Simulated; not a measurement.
# SiGe: an alloy's bands

An alloy of Si and Ge with 50 % of Ge (SiGe, 16 atoms in one periodic arrangement; its atoms are relaxed, its cell lies between those of the end members). It has the diamond structure. The map gives the weight that the alloy's states hold at each wave vector k of the small cell. For this picture levels are drawn 200 meV wide (full width at half height); dark means much weight. Taken from an LDA calculation by the program (a plane-wave cutoff of 420 eV and 4 × 4 × 4 k-points). Zero is the highest filled state on the path.

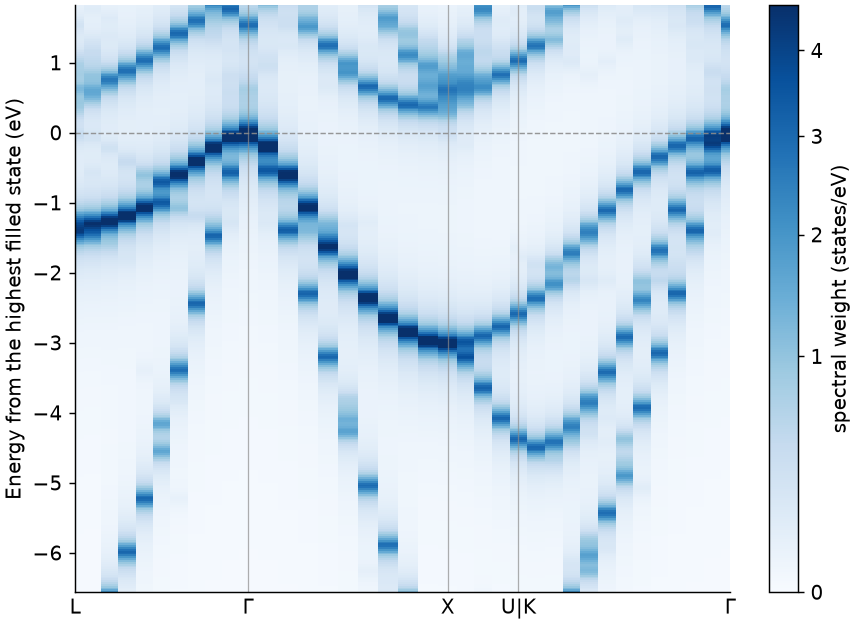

The table counts levels that hold over a fifth of a state; what lies within 0.08 eV is counted together and can hold more than one state. Of the labelled points, X has the lowest empty level, at 0.27 eV.

| point | highest filled level (eV) | small-cell states held | lowest empty level (eV) | small-cell states held  |
| --- | --- | --- | --- | --- |
| L | −1.23 | 0.56 | 0.61 | 0.29 |
| Γ | 0.00 | 2.76 | 1.54 | 0.88 |
| X | −2.98 | 1.97 | 0.27 | 0.36 |
| U | −2.59 | 0.97 | 1.03 | 0.93 |
| K | −2.59 | 0.96 | 1.03 | 0.93 |

One arrangement and one direction of each kind are shown; averaging over many would merge split levels into broadened bands. The functional's gaps are too small as a rule. Spin–orbit coupling is left out.

Cost of the run (SCF, states at listed k-points and DOS, LDA, SiGe, 16 atoms, k-mesh 4×4×4, cutoff 420 eV): 87 s of wall time on 4 threads of Arm Neoverse V1, shared host.
